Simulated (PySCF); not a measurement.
## NMR shielding calculation of C$_{46}$H$_{70}$Si$_{4}$

C$_{46}$H$_{70}$Si$_{4}$, computed with GIAO KT3/pcSseg-1 NMR shielding, non-relativistic, gas phase (PySCF 2.14.0).

The geometry comes from this level: GFN2-xTB. Figures and captions count atoms from 1; the log counts them from 0 in places.

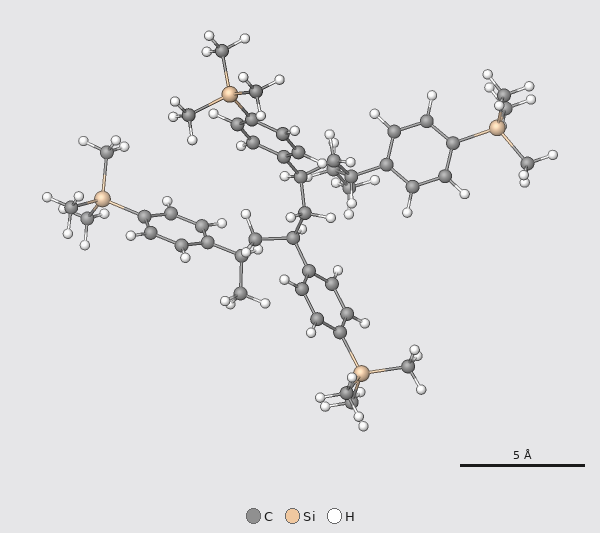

The structure as given in the input (ball-and-stick view, seen at a tilt). Bond lengths as drawn: C–C 1.38 to 1.54 Å, C–H 1.08 to 1.10 Å and C–Si 1.90 to 1.91 Å.

Input file:
```
{"job": {"kind": "nmr", "xc": "KT3", "basis": "pcSseg-1", "pop": false}, "charge": 0, "multiplicity": 1}
C      1.522407    -3.787138    -0.640622
C      1.571709    -2.366597    -1.190904
C      2.211402    -1.392917    -0.192316
C      2.161628     0.065019    -0.677279
C      0.755023     0.683562    -0.673685
C      0.162915     0.778116     0.747059
C     -0.932409    -0.273250     1.005863
C     -2.236470     0.124110     0.301351
C     -3.244684    -1.031158     0.178977
C     -4.093676    -1.193929     1.441173
C     -4.128679    -0.826567    -1.027436
C     -4.148533    -1.760815    -2.055214
C     -4.950470    -1.579732    -3.166003
C     -5.766822    -0.460013    -3.298871
Si    -6.850016    -0.241666    -4.844017
C     -7.870102     1.366188    -4.738151
C     -8.030556    -1.734773    -5.003139
C     -5.712704    -0.170394    -6.377354
C     -5.737619     0.472612    -2.266144
C     -4.936476     0.297262    -1.153537
C     -1.096753    -0.466727     2.490122
C     -1.554780     0.555939     3.312140
C     -1.673608     0.368780     4.675850
C     -1.331909    -0.838232     5.279021
Si    -1.478462    -1.117500     7.151981
C      0.246648    -1.535029     7.857721
C     -2.659780    -2.585714     7.458682
C     -2.158122     0.436872     8.022124
C     -0.864175    -1.853850     4.449546
C     -0.746757    -1.673176     3.084726
C      0.794417     2.041524    -1.326729
C      0.046615     2.302700    -2.467367
C      0.075417     3.549205    -3.063471
C      0.853316     4.582918    -2.549936
Si     0.869284     6.283120    -3.394847
C     -0.904523     6.990963    -3.383314
C      2.037913     7.482913    -2.483569
C      1.455619     6.069258    -5.199413
C      1.595752     4.312332    -1.404221
C      1.565398     3.070500    -0.799644
C      3.642610    -1.779792     0.085956
C      4.592255    -1.828114    -0.928155
C      5.897599    -2.187113    -0.656432
C      6.314395    -2.506814     0.633655
Si     8.121317    -2.985055     0.969339
C      8.569709    -4.537375    -0.049016
C      9.260420    -1.541588     0.453211
C      8.381402    -3.353526     2.821677
C      5.358910    -2.448347     1.642886
C      4.049658    -2.092331     1.375948
H      2.525734    -4.152830    -0.434528
H      0.951975    -3.819662     0.285762
H      1.051977    -4.457594    -1.356515
H      2.138326    -2.359766    -2.123452
H      0.555724    -2.040662    -1.422165
H      1.661537    -1.460079     0.751398
H      2.565681     0.123872    -1.690547
H      2.812494     0.660695    -0.033153
H      0.105770     0.049147    -1.283134
H     -0.262748     1.771570     0.900997
H      0.959531     0.653345     1.483707
H     -0.599073    -1.224174     0.578470
H     -2.699006     0.960750     0.825000
H     -1.987858     0.469749    -0.704877
H     -2.683095    -1.960287     0.026980
H     -4.806114    -2.005990     1.310219
H     -3.464715    -1.416625     2.298766
H     -4.648584    -0.283393     1.652892
H     -3.526045    -2.643208    -1.983527
H     -4.941707    -2.325347    -3.948596
H     -8.534382     1.362347    -3.879505
H     -7.229997     2.239481    -4.660033
H     -8.484587     1.492250    -5.624264
H     -7.477836    -2.665235    -5.087133
H     -8.659447    -1.647705    -5.884033
H     -8.682965    -1.820193    -4.139408
H     -5.130083    -1.080999    -6.475728
H     -5.014314     0.658486    -6.313732
H     -6.286244    -0.048988    -7.291078
H     -6.355834     1.355774    -2.335174
H     -4.939510     1.046560    -0.374912
H     -1.823546     1.510383     2.882653
H     -2.039702     1.179793     5.288209
H      0.953329    -0.728512     7.687245
H      0.654215    -2.429120     7.396306
H      0.200219    -1.711055     8.928115
H     -3.647752    -2.390884     7.052748
H     -2.772768    -2.785278     8.519744
H     -2.287936    -3.492603     6.992224
H     -2.246630     0.269588     9.091067
H     -1.506379     1.293264     7.880197
H     -3.143348     0.703117     7.652343
H     -0.586843    -2.805853     4.880174
H     -0.382201    -2.484293     2.467844
H     -0.569627     1.521036    -2.892549
H     -0.520370     3.722762    -3.948465
H     -1.591924     6.334543    -3.907532
H     -0.944638     7.961941    -3.867126
H     -1.277004     7.111429    -2.370636
H      1.729854     7.635480    -1.453992
H      3.059265     7.115465    -2.474288
H      2.045354     8.454505    -2.967590
H      1.472286     7.019504    -5.724062
H      0.797304     5.403772    -5.748933
H      2.456137     5.649979    -5.244271
H      2.209979     5.090818    -0.976194
H      2.145353     2.899130     0.095925
H      4.310533    -1.583073    -1.942192
H      6.613750    -2.221694    -1.465437
H      9.598559    -4.835705     0.127758
H      8.458989    -4.358376    -1.113885
H      7.934438    -5.379190     0.208974
H      9.159178    -1.314856    -0.603421
H      9.028558    -0.636295     1.005901
H     10.302999    -1.781621     0.638038
H      7.757443    -4.176144     3.156635
H      9.413455    -3.626834     3.017637
H      8.151001    -2.488608     3.435854
H      5.641777    -2.687996     2.657363
H      3.329831    -2.057985     2.183342
```

The first line tells a small driver script what to run in PySCF; the rest is the geometry in Å.

Hardware: 8 CPU threads, shared host.

Run as:
```bash
OMP_NUM_THREADS=8 python <driver script> task.json out
```

What the program printed:
```
start: PBE on a coarse grid of 93133 points
cycle   1  E = -2948.5221720200  dE =  4.972e+00  |g| = 1.880e+00  |ddm| = 1.080e+01
cycle   2  E = -2947.4643687643  dE =  1.058e+00  |g| = 2.698e+00  |ddm| = 4.783e+00
cycle   3  E = -2949.4753827361  dE = -2.011e+00  |g| = 1.559e-01  |ddm| = 3.122e+00
cycle   4  E = -2949.4761887244  dE = -8.060e-04  |g| = 1.399e-01  |ddm| = 3.373e-01
cycle   5  E = -2949.4813097088  dE = -5.121e-03  |g| = 4.332e-02  |ddm| = 2.024e-01
cycle   6  E = -2949.4817768326  dE = -4.671e-04  |g| = 1.861e-02  |ddm| = 6.758e-02
cycle   7  E = -2949.4818597757  dE = -8.294e-05  |g| = 3.452e-03  |ddm| = 2.143e-02
final grid: 815906 points
cycle   8  E = -2991.8284231765  dE = -1.377e-01  |g| = 2.436e-01  |ddm| = 1.711e+00
cycle   9  E = -2991.8308763425  dE = -2.453e-03  |g| = 1.165e-01  |ddm| = 2.534e-01
cycle  10  E = -2991.8313082553  dE = -4.319e-04  |g| = 4.615e-02  |ddm| = 1.232e-01
cycle  11  E = -2991.8319137908  dE = -6.055e-04  |g| = 9.073e-03  |ddm| = 6.018e-02
cycle  12  E = -2991.8319355037  dE = -2.171e-05  |g| = 2.192e-03  |ddm| = 1.465e-02
cycle  13  E = -2991.8319384020  dE = -2.898e-06  |g| = 1.314e-03  |ddm| = 4.274e-03
cycle  14  E = -2991.8319385052  dE = -1.032e-07  |g| = 2.667e-04  |ddm| = 1.933e-03
cycle  15  E = -2991.8319393961  dE = -8.909e-07  |g| = 1.213e-04  |ddm| = 5.118e-04
cycle  16  E = -2991.8319408087  dE = -1.413e-06  |g| = 2.997e-05  |ddm| = 2.070e-04
converged SCF energy = -2991.8319408087

GIAO shielding tensors (ppm)
atom      isotropic    diamagn.    paramagn.     s11        s22        s33       span
  0 C      168.851     258.292     -89.440    157.966    166.023    182.566     24.600
  1 C      153.264     263.503    -110.239    141.042    153.228    165.524     24.482
  2 C      135.504     263.676    -128.173    128.341    132.834    145.336     16.995
  3 C      132.648     265.659    -133.011    113.685    128.370    155.889     42.204
  4 C      138.423     265.547    -127.124    125.767    134.898    154.604     28.837
  5 C      133.409     269.414    -136.005    112.731    127.289    160.208     47.477
  6 C      129.021     267.408    -138.387    120.545    128.748    137.769     17.224
  7 C      138.053     267.344    -129.291    119.510    136.130    158.518     39.009
  8 C      135.512     259.091    -123.579    116.601    136.128    153.807     37.206
  9 C      158.984     255.197     -96.213    148.899    152.178    175.875     26.976
 10 C       40.056     271.519    -231.463    -36.616    -11.195    167.980    204.596
 11 C       64.397     263.003    -198.606    -27.720     68.434    152.477    180.196
 12 C       57.387     266.997    -209.609    -46.405     50.648    167.919    214.324
 13 C       55.106     266.310    -211.204    -22.914      3.871    184.359    207.273
 14 Si     368.132     889.125    -520.993    358.563    359.997    385.836     27.273
 15 C      187.546     252.066     -64.520    184.789    187.116    190.732      5.943
 16 C      184.136     246.793     -62.656    178.836    183.146    190.426     11.590
 17 C      183.684     255.759     -72.074    178.521    183.020    189.512     10.991
 18 C       58.024     263.041    -205.017    -46.758     51.972    168.859    215.617
 19 C       66.757     261.392    -194.635    -30.695     57.860    173.105    203.799
 20 C       42.225     275.287    -233.062    -38.316     -4.573    169.565    207.881
 21 C       66.149     265.414    -199.264    -31.803     56.280    173.971    205.775
 22 C       57.734     265.839    -208.106    -46.694     51.353    168.542    215.235
 23 C       54.050     269.063    -215.014    -22.881      1.289    183.741    206.622
 24 Si     367.828     890.092    -522.265    358.039    359.646    385.798     27.758
 25 C      183.866     253.765     -69.899    178.419    183.210    189.969     11.550
 26 C      183.887     250.776     -66.889    178.543    183.226    189.892     11.349
 27 C      187.551     253.517     -65.966    184.991    186.799    190.862      5.871
 28 C       56.926     267.543    -210.617    -47.437     50.413    167.802    215.238
 29 C       62.618     266.433    -203.814    -31.836     67.492    152.200    184.036
 30 C       40.197     274.643    -234.446    -36.268    -10.995    167.853    204.120
 31 C       64.509     268.278    -203.769    -26.908     66.151    154.285    181.193
 32 C       57.637     269.720    -212.083    -46.042     50.878    168.076    214.119
 33 C       55.416     269.660    -214.244    -21.991      3.821    184.417    206.408
 34 Si     368.176     891.335    -523.159    358.564    359.783    386.181     27.618
 35 C      183.938     254.705     -70.766    178.702    183.321    189.791     11.089
 36 C      187.659     254.400     -66.742    185.023    187.049    190.904      5.881
 37 C      184.168     252.369     -68.201    179.070    183.317    190.118     11.048
 38 C       58.058     266.011    -207.953    -46.623     52.288    168.510    215.133
 39 C       65.831     265.195    -199.364    -31.106     57.585    171.014    202.121
 40 C       43.653     271.248    -227.594    -36.349     -1.210    168.519    204.868
 41 C       67.020     263.329    -196.309    -31.523     58.871    173.712    205.235
 42 C       57.168     266.233    -209.065    -47.669     50.272    168.902    216.570
 43 C       54.687     266.450    -211.763    -22.357      2.812    183.606    205.964
 44 Si     368.245     888.995    -520.750    359.475    360.113    385.147     25.671
 45 C      184.127     248.310     -64.184    178.902    183.231    190.247     11.345
 46 C      184.009     251.007     -66.998    178.673    183.277    190.076     11.404
 47 C      187.465     252.686     -65.222    185.018    186.750    190.626      5.607
 48 C       58.201     265.968    -207.768    -45.707     53.317    166.992    212.699
 49 C       61.796     263.743    -201.947    -33.797     66.658    152.528    186.325
 50 H       30.925      39.125      -8.199     25.071     32.753     34.951      9.880
 51 H       30.894      44.120     -13.226     27.197     29.657     35.829      8.632
 52 H       30.590      37.515      -6.925     26.065     27.394     38.311     12.246
 53 H       30.261      46.280     -16.018     27.538     28.427     34.819      7.281
 54 H       29.438      51.489     -22.050     24.254     29.452     34.609     10.355
 55 H       29.241      54.715     -25.474     24.221     29.844     33.659      9.438
 56 H       29.929      50.522     -20.593     24.054     31.363     34.369     10.316
 57 H       29.967      51.639     -21.673     24.151     31.582     34.166     10.016
 58 H       29.257      55.760     -26.503     27.412     28.832     31.526      4.114
 59 H       29.905      53.669     -23.765     24.683     31.029     34.002      9.318
 60 H       29.931      54.123     -24.192     26.993     29.945     32.856      5.864
 61 H       29.430      56.300     -26.870     26.277     28.655     33.359      7.082
 62 H       30.014      52.684     -22.669     27.131     30.886     32.026      4.895
 63 H       29.476      54.634     -25.158     22.712     30.970     34.746     12.034
 64 H       29.461      48.836     -19.375     25.270     31.040     32.072      6.802
 65 H       31.008      35.765      -4.758     26.160     30.047     36.816     10.657
 66 H       31.161      41.692     -10.530     23.419     30.244     39.821     16.402
 67 H       31.304      39.927      -8.623     27.247     31.235     35.431      8.184
 68 H       24.598      46.033     -21.435     20.528     23.189     30.077      9.548
 69 H       24.364      44.006     -19.643     19.760     22.828     30.503     10.743
 70 H       31.405      29.022       2.383     27.294     29.323     37.599     10.305
 71 H       31.367      37.829      -6.461     26.953     29.620     37.530     10.577
 72 H       31.578      19.261      12.317     26.999     28.957     38.776     11.777
 73 H       31.390      31.512      -0.122     26.373     30.392     37.403     11.030
 74 H       31.620      16.593      15.027     27.149     28.640     39.070     11.921
 75 H       31.630      26.786       4.844     27.670     29.626     37.594      9.924
 76 H       31.364      39.041      -7.677     27.015     29.911     37.166     10.151
 77 H       31.568      42.462     -10.895     27.581     29.675     37.447      9.866
 78 H       31.588      23.512       8.076     27.260     28.540     38.964     11.705
 79 H       24.459      44.402     -19.943     19.474     22.812     31.091     11.617
 80 H       24.711      45.502     -20.792     20.524     21.795     31.813     11.288
 81 H       24.600      49.820     -25.220     20.697     21.670     31.433     10.736
 82 H       24.382      46.387     -22.005     18.986     22.997     31.163     12.176
 83 H       31.555      38.036      -6.481     27.908     29.606     37.152      9.245
 84 H       31.340      37.152      -5.812     26.518     30.169     37.332     10.814
 85 H       31.575      22.490       9.086     26.973     28.677     39.076     12.103
 86 H       31.614      32.695      -1.080     27.637     29.928     37.278      9.642
 87 H       31.608      20.234      11.374     27.161     28.467     39.196     12.035
 88 H       31.364      34.384      -3.021     26.605     30.350     37.135     10.530
 89 H       31.568      21.006      10.562     26.800     28.992     38.912     12.111
 90 H       31.369      36.097      -4.727     27.152     29.583     37.373     10.220
 91 H       31.390      33.392      -2.002     26.971     29.656     37.542     10.571
 92 H       24.241      45.514     -21.273     19.686     22.420     30.617     10.932
 93 H       24.348      50.014     -25.666     20.265     23.294     29.485      9.220
 94 H       24.901      51.883     -26.982     20.388     24.208     30.108      9.719
 95 H       24.592      47.367     -22.775     19.820     22.809     31.146     11.326
 96 H       31.479      38.286      -6.807     26.627     30.152     37.659     11.031
 97 H       31.679      23.590       8.088     27.128     28.776     39.131     12.002
 98 H       31.681      38.561      -6.880     28.141     29.708     37.195      9.055
 99 H       31.461      36.631      -5.170     27.179     29.752     37.453     10.273
100 H       31.488      34.390      -2.901     27.120     29.668     37.677     10.557
101 H       31.653      22.090       9.563     26.917     29.055     38.986     12.069
102 H       31.695      21.806       9.889     27.306     28.561     39.218     11.912
103 H       31.479      36.138      -4.659     26.500     30.577     37.360     10.860
104 H       31.707      34.470      -2.764     27.791     29.758     37.572      9.781
105 H       24.573      46.787     -22.215     19.225     23.057     31.437     12.211
106 H       24.865      49.553     -24.688     20.398     21.985     32.210     11.812
107 H       24.631      46.689     -22.058     20.001     21.781     32.111     12.110
108 H       24.375      42.901     -18.526     19.560     22.882     30.684     11.124
109 H       31.645      16.681      14.964     27.171     28.631     39.132     11.962
110 H       31.425      31.973      -0.549     26.552     30.288     37.434     10.882
111 H       31.637      32.076      -0.439     27.689     29.880     37.342      9.654
112 H       31.462      34.270      -2.808     26.749     30.224     37.415     10.666
113 H       31.683      36.859      -5.176     27.732     29.982     37.336      9.604
114 H       31.673      18.777      12.896     27.184     28.671     39.165     11.981
115 H       31.402      33.387      -1.985     27.169     29.592     37.445     10.275
116 H       31.618      18.584      13.035     26.863     29.116     38.877     12.014
117 H       31.418      36.047      -4.629     27.152     29.646     37.454     10.301
118 H       24.517      46.847     -22.330     18.861     22.979     31.710     12.849
119 H       24.683      49.044     -24.361     19.592     23.884     30.573     10.980
```

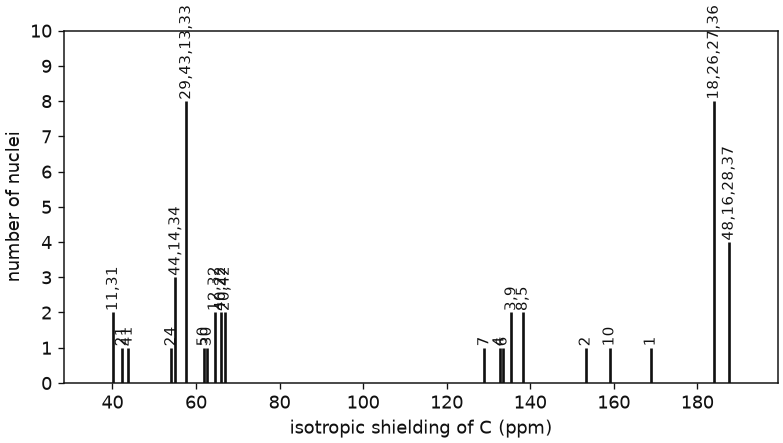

Isotropic shieldings of the carbon nuclei in this fixed geometry, labelled by atom number; shielding grows to the right, so chemical shift grows to the left. The least shielded is C11 (40.1 ppm), the most shielded C37 (187.7 ppm).

Results in brief:

```json
{"quantity": "outcome", "value": "converged"}
{"quantity": "total energy", "value": "−2991.831941 hartree"}
{"quantity": "HOMO", "value": "−5.74 eV"}
{"quantity": "LUMO", "value": "−1.27 eV"}
{"quantity": "dipole moment", "value": "0.38 D"}
{"quantity": "isotropic shielding, C", "value": "40.1 to 187.7 ppm"}
{"quantity": "isotropic shielding, Si", "value": "367.8 to 368.2 ppm"}
{"quantity": "isotropic shielding, H", "value": "24.2 to 31.7 ppm"}
{"quantity": "wall time", "value": "1.9 min (CPU time 11 min)"}
{"quantity": "peak memory", "value": "4.9 GiB"}
```

Hardware: 8 threads of AMD EPYC 7R43. The machine was shared with other jobs.
